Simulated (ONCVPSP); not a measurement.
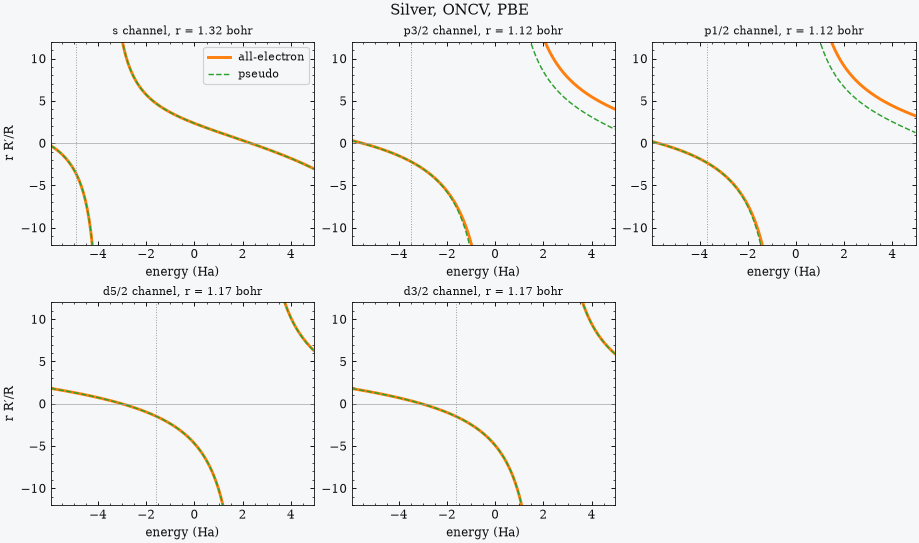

Logarithmic derivatives r R′/R at the test radius against energy, all-electron atom (solid) and pseudo-atom (dashed). Here R(r) is the radial function. The dotted line marks the reference energy of the channel.

```yaml
element: silver
generator: ONCVPSP 4.0.1
type: optimised norm-conserving Vanderbilt (ONCV)
functional: PBE
relativity: fully relativistic
frozen_core: [Ar] 3d10
valence_charge: 19
reference_configuration: 4s2 4p6 4d8 (charge +3)
partial_waves: 4s: rc 1.30 bohr, ncon 3, nbas 6, qcut 11.1 1/bohr, 2 projectors, debl 0.15 Ha; 4p: rc 1.10 bohr, ncon 3, nbas 7, qcut 8.9 1/bohr, 1 projector; 4d: rc 1.15 bohr, ncon 4, nbas 7, qcut 8.4 1/bohr, 2 projectors, debl 2.9 Ha
local_potential: polynomial inside 1.05 bohr (lpopt 4, dvloc0 0 Ha)
core_correction: none
```

In the s channel the program set the typed energies aside and used -4.911, 0.250 Ha.

Question: At which energies does the logarithmic derivative pass through zero?

Answer: s: all-electron 2.3 Ha, pseudo 2.3 Ha; p3/2: all-electron -5.5 Ha, pseudo -5.6 Ha; p1/2: all-electron -5.7 Ha, pseudo -5.7 Ha; d5/2: all-electron -3.0 Ha, pseudo -3.0 Ha; d3/2: all-electron -3.1 Ha, pseudo -3.1 Ha.

Question: Where are the poles, the energies at which the radial function vanishes at the test radius?

Answer: s: all-electron at -3.7 Ha, pseudo at -3.7 Ha; p3/2: all-electron at 0.4 Ha, pseudo at 0.1 Ha; p1/2: all-electron at -0.1 Ha, pseudo at -0.3 Ha; d5/2: all-electron at 2.3 Ha, pseudo at 2.3 Ha; d3/2: all-electron at 2.2 Ha, pseudo at 2.2 Ha.

Timing: the ONCVPSP run behind this took 5.5 s of wall time on one thread (processor not recorded).
